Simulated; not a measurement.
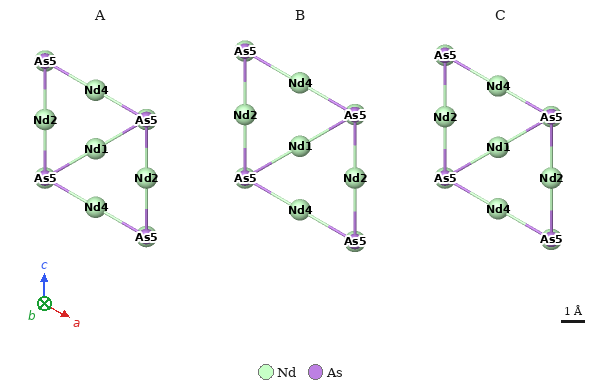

3 geometries from one relaxation of a crystal of Nd4As (a generated structure, set up in Im-3m) (coarse preliminary run), in shuffled order. Style: ball-and-stick. Shown: the cell of the calculation, along the b axis.

These are results of DFT PBE, scalar-relativistic, plane waves, PAW; 4f electrons in the core of a trivalent norm-conserving potential, not measurements. (plane-wave cutoff 660 eV; k-point mesh 4 × 4 × 4; occupations gaussian; smearing width 0.1 eV; no spin polarisation; cell and atoms relaxed; force threshold 0.04 eV/Å; at most 70 steps)

Question: Order the frames from highest to lowest energy.

Answer: A, C, B. They are steps 0, 1, 4, at +346 meV per atom, +57.9 meV per atom relative to the last. Over 3 accepted moves (4 points after the start) the energy falls by 346 meV per atom. All forces vanish by symmetry, so only the cell relaxes. Pressure: 18.20 GPa at the start and 0.30 GPa at the end. The SCF was repeated once at an unchanged geometry on a basis and grid sized afresh for the cell, which shifted the energy by 1.5 meV per atom at most. The atoms keep their places relative to the cell (all moves are under 0.005 Å). Cell: a = b = c 5.564 → 6.035 Å (+8.5 %). Volume +27.6 %. Near-neighbour distances that change, for instance: Nd–Nd 3.213 → 3.484 Å, As–Nd 2.782 → 3.017 Å. The space group stays Im-3m (No. 229).

Cost: the PBE cell relaxation behind this (5 atoms in its input) needed 52 s (wall time) on one thread of Intel Xeon at 2.5 GHz (Skylake/Cascade Lake), with a peak memory of 0.52 GiB. The command was `dft run input.yaml --threads 1 --pin off --max-ram 2560MiB --backend cpu --events-out ev --progress --plain --runs-dir out`. The host was shared, so the time is rough. The program was a development build.
